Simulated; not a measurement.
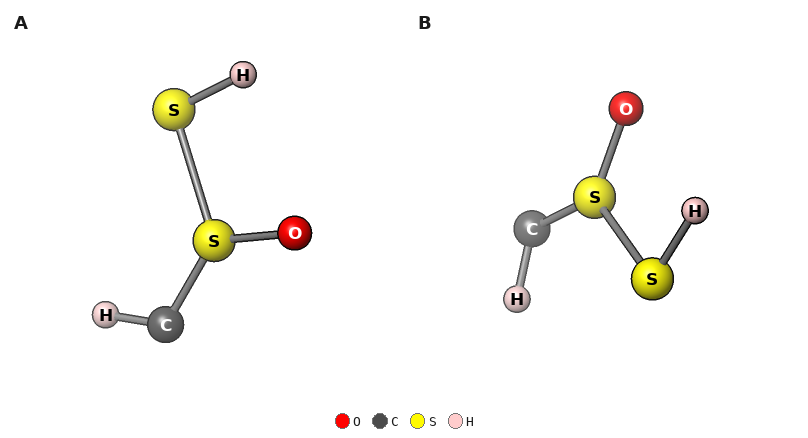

Depth is shown by fading: the farther an atom, the more it takes the colour of the background. The computed structure is the end point of a PBE0-D4/def2-TZVP optimisation. No frequency run is at hand to confirm it as a minimum.

Question: Can A be turned into B by a rotation alone?

Answer: Yes. They are the same structure, CH2OS2, seen from two directions. With point group Cs it is achiral, so its mirror image would be the same too.

The PBE0-D4/def2-TZVP run behind this (6 atoms in its input) took 27 s on 2 threads of Arm Neoverse V2. The host was shared with other jobs. The program was a development build.
